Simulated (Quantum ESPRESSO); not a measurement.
# HfO2 (Fm-3m): a volume series of phonon spectra

Aim: how the vibrations of HfO2 shift with volume, and the expansion that follows.

Method: DFT LDA, scalar-relativistic, plane waves, GBRV ultrasoft pseudopotentials, in Quantum ESPRESSO 7.5.

## 1. The starting structure

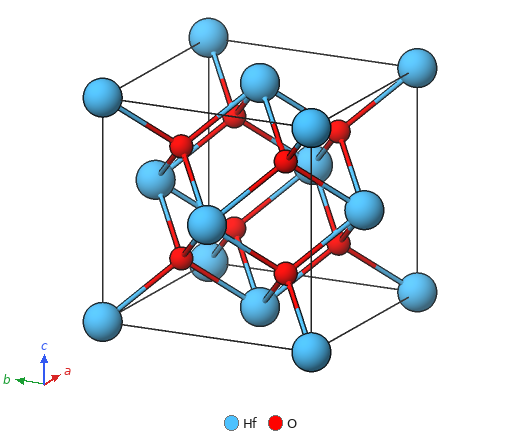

The cell as given, from a free direction (hafnium blue, oxygen red). This picture shows the conventional cell, with its axes. Some periodic images of atoms are drawn too.

## 2. Probe on a coarse mesh

A cheap single point shows whether the cell is a metal or an insulator and how far it is from rest; that sets the k-mesh and the occupations of what follows.

probe.in

```
&control
   calculation = 'scf'
   prefix = 'x'
   outdir = './tmp'
   pseudo_dir = './pseudo'
   tprnfor = .true.
   tstress = .true.
   verbosity = 'high'
/
&system
   ibrav = 0
   nat = 3
   ntyp = 2
   ecutwfc = 45.0
   ecutrho = 270.0
   occupations = 'smearing'
   smearing = 'gaussian'
   degauss = 0.01
/
&electrons
   conv_thr = 1.0d-07
   mixing_beta = 0.7
   electron_maxstep = 100
/
ATOMIC_SPECIES
 Hf    178.4900  Hf.upf
 O      15.9990  O.upf
CELL_PARAMETERS angstrom
     0.000000000    2.557500000    2.557500000
     2.557500000    0.000000000    2.557500000
     2.557500000    2.557500000    0.000000000
ATOMIC_POSITIONS crystal
 Hf     0.000000000   0.000000000   0.000000000
 O      0.250000000   0.250000000   0.250000000
 O      0.750000000   0.750000000   0.750000000
K_POINTS automatic
 6 6 6 0 0 0
```

The run is started by

```
$ OMP_NUM_THREADS=1 mpirun -n 8 pw.x -nk 8 -in probe.in > probe.out
```

What it wrote:

```text
Program PWSCF v.7.5

     This program is part of the open-source Quantum ESPRESSO suite
     for quantum simulation of materials; please cite
         "P. Giannozzi et al., J. Phys.:Condens. Matter 21 395502 (2009);
         "P. Giannozzi et al., J. Phys.:Condens. Matter 29 465901 (2017);
         "P. Giannozzi et al., J. Chem. Phys. 152 154105 (2020);
     in publications or presentations arising from this work. More details at

     Message from routine setup:
     using ibrav=0 with symmetry is DISCOURAGED, use correct ibrav instead

     G-vector sticks info
     --------------------
     sticks:   dense  smooth     PW     G-vecs:    dense   smooth      PW
     Sum         859     583    187                16865     9257    1639

     Using Slab Decomposition

     bravais-lattice index     =            0
     lattice parameter (alat)  =       6.8349  a.u.
     unit-cell volume          =     225.7738 (a.u.)^3
     number of atoms/cell      =            3
     number of atomic types    =            2
     number of electrons       =        24.00
     number of Kohn-Sham states=           16
     kinetic-energy cutoff     =      45.0000  Ry
     charge density cutoff     =     270.0000  Ry
     scf convergence threshold =      1.0E-07
     mixing beta               =       0.7000
     number of iterations used =            8  plain     mixing
     Exchange-correlation= SLA  PZ   NOGX NOGC
                           (   1   1   0   0   0   0   0)

     celldm(1)=   6.834858  celldm(2)=   0.000000  celldm(3)=   0.000000
     celldm(4)=   0.000000  celldm(5)=   0.000000  celldm(6)=   0.000000

     crystal axes: (cart. coord. in units of alat)
               a(1) = (   0.000000   0.707107   0.707107 )
               a(2) = (   0.707107   0.000000   0.707107 )
               a(3) = (   0.707107   0.707107   0.000000 )

     reciprocal axes: (cart. coord. in units 2 pi/alat)
               b(1) = ( -0.707107  0.707107  0.707107 )
               b(2) = (  0.707107 -0.707107  0.707107 )
               b(3) = (  0.707107  0.707107 -0.707107 )

     PseudoPot. # 1 for Hf read from file:
     ./pseudo/Hf.upf
     Pseudo is Ultrasoft + core correction, Zval = 12.0
     Using radial grid of  921 points,  8 beta functions with:
                l(1) =   0
                l(2) =   0
                l(3) =   0
                l(4) =   1
                l(5) =   1
                l(6) =   2
                l(7) =   2
                l(8) =   3
     Q(r) pseudized with  6 coefficients,  rinner =    1.200   1.200   1.200
                                                       1.200   1.200   1.200
                                                       1.200

     PseudoPot. # 2 for O  read from file:
     ./pseudo/O.upf
     Pseudo is Ultrasoft + core correction, Zval =  6.0
     Using radial grid of  737 points,  5 beta functions with:
                l(1) =   0
                l(2) =   0
                l(3) =   1
                l(4) =   1
                l(5) =   2
     Q(r) pseudized with  8 coefficients,  rinner =    0.900   0.900   0.900
                                                       0.900   0.900

     atomic species   valence    mass     pseudopotential
     Hf               12.00   178.49000     Hf( 1.00)
     O                 6.00    15.99900     O ( 1.00)

     48 Sym. Ops., with inversion, found

                                    s                        frac. trans.

      isym =  1     identity

 cryst.   s( 1) = (     1          0          0      )
                  (     0          1          0      )
                  (     0          0          1      )

 cart.    s( 1) = (  1.0000000 -0.0000000  0.0000000 )
                  ( -0.0000000  1.0000000  0.0000000 )
                  ( -0.0000000  0.0000000  1.0000000 )

      isym =  2     180 deg rotation - cart. axis [0,0,1]

 cryst.   s( 2) = (     0          1         -1      )
                  (     1          0         -1      )
                  (     0          0         -1      )

 cart.    s( 2) = ( -1.0000000  0.0000000  0.0000000 )
                  (  0.0000000 -1.0000000  0.0000000 )
                  (  0.0000000 -0.0000000  1.0000000 )

      isym =  3     180 deg rotation - cart. axis [0,1,0]

 cryst.   s( 3) = (     0         -1          1      )
                  (     0         -1          0      )
                  (     1         -1          0      )

 cart.    s( 3) = ( -1.0000000 -0.0000000 -0.0000000 )
                  (  0.0000000  1.0000000 -0.0000000 )
                  (  0.0000000  0.0000000 -1.0000000 )

      isym =  4     180 deg rotation - cart. axis [1,0,0]

 cryst.   s( 4) = (    -1          0          0      )
                  (    -1          0          1      )
                  (    -1          1          0      )

 cart.    s( 4) = (  1.0000000  0.0000000 -0.0000000 )
                  ( -0.0000000 -1.0000000 -0.0000000 )
                  ( -0.0000000 -0.0000000 -1.0000000 )

      isym =  5     180 deg rotation - cart. axis [1,1,0]

 cryst.   s( 5) = (    -1          0          1      )
[...]
cart.    s( 5) = ( -0.0000000  1.0000000 -0.0000000 )
[...]
isym =  6     180 deg rotation - cart. axis [1,-1,0]

 cryst.   s( 6) = (     0         -1          0      )
[...]
cart.    s( 6) = (  0.0000000 -1.0000000 -0.0000000 )
[...]
isym =  7      90 deg rotation - cart. axis [0,0,-1]

 cryst.   s( 7) = (     0          1          0      )
[...]
cart.    s( 7) = (  0.0000000  1.0000000  0.0000000 )
[...]
isym =  8      90 deg rotation - cart. axis [0,0,1]

 cryst.   s( 8) = (     1          0         -1      )
[...]
cart.    s( 8) = ( -0.0000000 -1.0000000  0.0000000 )
[...]
isym =  9     180 deg rotation - cart. axis [1,0,1]

 cryst.   s( 9) = (    -1          1          0      )
[...]
cart.    s( 9) = (  0.0000000  0.0000000  1.0000000 )
[...]
isym = 10     180 deg rotation - cart. axis [-1,0,1]

 cryst.   s(10) = (     0          0         -1      )
[...]
cart.    s(10) = ( -0.0000000  0.0000000 -1.0000000 )
[...]
isym = 11      90 deg rotation - cart. axis [0,1,0]

 cryst.   s(11) = (     0          0          1      )
[...]
cart.    s(11) = ( -0.0000000 -0.0000000  1.0000000 )
[...]
isym = 12      90 deg rotation - cart. axis [0,-1,0]

[...]
1.0000   1.0000   1.0000   1.0000   0.0000   0.0000   0.0000   0.0000

          k =-0.3536-0.3536 0.3536 (  1158 PWs)   bands (ev):

   -49.4782 -18.3920 -18.0439 -18.0439  -5.4288  -4.3753   7.3913   7.3913
     8.5780   8.9188   9.8082   9.8082  16.0077  16.0077  18.3749  20.3221

     occupation numbers
     1.0000   1.0000   1.0000   1.0000   1.0000   1.0000   1.0000   1.0000
     1.0000   1.0000   1.0000   1.0000   0.0000   0.0000   0.0000   0.0000

          k = 0.2357 0.0000-0.0000 (  1162 PWs)   bands (ev):

[...]
occupation numbers
[...]
k = 0.3536 0.1179-0.1179 (  1151 PWs)   bands (ev):

[...]
occupation numbers
[...]
k =-0.2357-0.4714 0.4714 (  1153 PWs)   bands (ev):

[...]
occupation numbers
[...]
k =-0.1179-0.3536 0.3536 (  1144 PWs)   bands (ev):

[...]
occupation numbers
[...]
k = 0.0000-0.2357 0.2357 (  1147 PWs)   bands (ev):

[...]
occupation numbers
[...]
k = 0.4714 0.0000-0.0000 (  1150 PWs)   bands (ev):

[...]
occupation numbers
[...]
k =-0.1179-0.5893 0.5893 (  1149 PWs)   bands (ev):

[...]
occupation numbers
[...]
k =-0.0000-0.4714 0.4714 (  1141 PWs)   bands (ev):

[...]
occupation numbers
[...]
k =-0.7071 0.0000 0.0000 (  1162 PWs)   bands (ev):

[...]
occupation numbers
[...]
k =-0.2357-0.4714 0.7071 (  1151 PWs)   bands (ev):

[...]
occupation numbers
[...]
k =-0.1179-0.3536 0.5893 (  1152 PWs)   bands (ev):

   -49.4751 -18.3057 -18.2111 -18.0879  -4.9082  -4.6419   6.7088   6.7600
     8.5412   9.2586  10.4063  10.8605  16.0659  16.4871  18.4311  18.9950

     occupation numbers
     1.0000   1.0000   1.0000   1.0000   1.0000   1.0000   1.0000   1.0000
     1.0000   1.0000   1.0000   1.0000   0.0000   0.0000   0.0000   0.0000

          k =-0.7071 0.2357 0.0000 (  1154 PWs)   bands (ev):

   -49.4741 -18.3393 -18.1894 -18.1138  -4.8179  -4.6403   5.8057   7.2659
     8.6298   9.5898  10.2174  11.4755  15.8523  16.7209  18.2084  18.8631

     occupation numbers
     1.0000   1.0000   1.0000   1.0000   1.0000   1.0000   1.0000   1.0000
     1.0000   1.0000   1.0000   1.0000   0.0000   0.0000   0.0000   0.0000

     the Fermi energy is    13.8366 ev

!    total energy              =    -223.64865256 Ry
     estimated scf accuracy    <          6.7E-09 Ry
     smearing contrib. (-TS)   =      -0.00000000 Ry
     internal energy E=F+TS    =    -223.64865256 Ry

     The total energy is F=E-TS. E is the sum of the following terms:
     one-electron contribution =     -27.25254094 Ry
     hartree contribution      =      27.84433987 Ry
     xc contribution           =     -89.77372526 Ry
     ewald contribution        =    -134.46672623 Ry

     convergence has been achieved in  10 iterations

     negative rho (up, down):  1.168E-01 0.000E+00

     Forces acting on atoms (cartesian axes, Ry/au):

     atom    1 type  1   force =    -0.00000000    0.00000000    0.00000000
     atom    2 type  2   force =    -0.00000000    0.00000000   -0.00000000
     atom    3 type  2   force =     0.00000000   -0.00000000    0.00000000
     The non-local contrib.  to forces
     atom    1 type  1   force =     0.00000000    0.00000000    0.00000000
     atom    2 type  2   force =    -0.00000000   -0.00000000    0.00000000
     atom    3 type  2   force =    -0.00000000   -0.00000000    0.00000000
     The ionic contribution  to forces
     atom    1 type  1   force =    -0.00000000   -0.00000000   -0.00000000
     atom    2 type  2   force =    -0.00000000   -0.00000000   -0.00000000
     atom    3 type  2   force =     0.00000000    0.00000000   -0.00000000
     The local contribution  to forces
     atom    1 type  1   force =     0.00000000   -0.00000000   -0.00000000
     atom    2 type  2   force =     0.00000000    0.00000000    0.00000000
     atom    3 type  2   force =     0.00000000    0.00000000    0.00000000
     The core correction contribution to forces
     atom    1 type  1   force =     0.00000000    0.00000000    0.00000000
     atom    2 type  2   force =     0.00000000   -0.00000000    0.00000000
     atom    3 type  2   force =    -0.00000000    0.00000000    0.00000000
     The Hubbard contrib.    to forces
     atom    1 type  1   force =     0.00000000    0.00000000    0.00000000
     atom    2 type  2   force =     0.00000000    0.00000000    0.00000000
     atom    3 type  2   force =     0.00000000    0.00000000    0.00000000
     The SCF correction term to forces
     atom    1 type  1   force =    -0.00000000   -0.00000000   -0.00000000
     atom    2 type  2   force =     0.00000000   -0.00000000   -0.00000000
     atom    3 type  2   force =    -0.00000000    0.00000000    0.00000000

     Total force =     0.000000     Total SCF correction =     0.000000

     Computing stress (Cartesian axis) and pressure

     negative rho (up, down):  1.168E-01 0.000E+00
          total   stress  (Ry/bohr**3)                   (kbar)     P=     -184.38
  -0.00125342   0.00000000   0.00000000         -184.38        0.00        0.00
   0.00000000  -0.00125342   0.00000000            0.00     -184.38        0.00
   0.00000000   0.00000000  -0.00125342            0.00        0.00     -184.38

     kinetic stress (kbar)  27925.68     -0.00     -0.00
                               -0.00  27925.68     -0.00
                               -0.00     -0.00  27925.68

     local   stress (kbar)  11074.11     -0.00      0.00
                               -0.00  11074.11      0.00
                                0.00      0.00  11074.11

     nonloc. stress (kbar)  -7992.93      0.00     -0.00
                                0.00  -7992.93     -0.00
                               -0.00     -0.00  -7992.93

     hartree stress (kbar)   6047.42      0.00      0.00
                                0.00   6047.42      0.00
                                0.00      0.00   6047.42

     exc-cor stress (kbar)  34081.76      0.00      0.00
                                0.00  34081.76      0.00
                                0.00      0.00  34081.76

     corecor stress (kbar) -42116.06     -0.00     -0.00
                               -0.00 -42116.06     -0.00
                               -0.00     -0.00 -42116.06

     ewald   stress (kbar) -29204.36      0.00      0.00
                                0.00 -29204.36      0.00
                                0.00      0.00 -29204.36

     hubbard stress (kbar)      0.00      0.00      0.00
                                0.00      0.00      0.00
[...]
DFT-D   stress (kbar)      0.00      0.00      0.00
[...]
XDM     stress (kbar)      0.00      0.00      0.00
[...]
dft-nl  stress (kbar)      0.00      0.00      0.00
                                0.00      0.00      0.00
                                0.00      0.00      0.00

     TS-vdW  stress (kbar)      0.00      0.00      0.00
                                0.00      0.00      0.00
                                0.00      0.00      0.00

     MDB     stress (kbar)      0.00      0.00      0.00
                                0.00      0.00      0.00
                                0.00      0.00      0.00

     3D-RISM stress (kbar)      0.00      0.00      0.00
                                0.00      0.00      0.00
                                0.00      0.00      0.00

     Writing all to output data dir ./tmp/x.save/ :
     XML data file, charge density, pseudopotentials, collected wavefunctions

   JOB DONE.
```

It took 2.5 s on 8 MPI ranks of Arm Neoverse V1, shared host.

A gap read on the k-mesh alone can miss the band edges.

Numbers from this step:

| Quantity | Value |
| --- | --- |
| volume per atom | 11.15 Å³ |
| pressure | -18.44 GPa |
| gap on the k-mesh | 3.554 eV |

The start is under -18 GPa at this level and looks like an insulator or semiconductor on this mesh.

(Part 1 of 8 ends here.)

[Logs are printed without paths, hosts, clocks, repeated set-up lines and the standing remarks that a program may print on its own settings, such as how far it seeks lower states.]

[Hosts, paths, dates, database ids (printed as entryN), source tags and the programs' standing remarks are cut or masked in the printed files.]

[A step with changed settings may run another functional than the one named; its input shows which.]

[Of the runs on displaced cells, only some may be shown.]
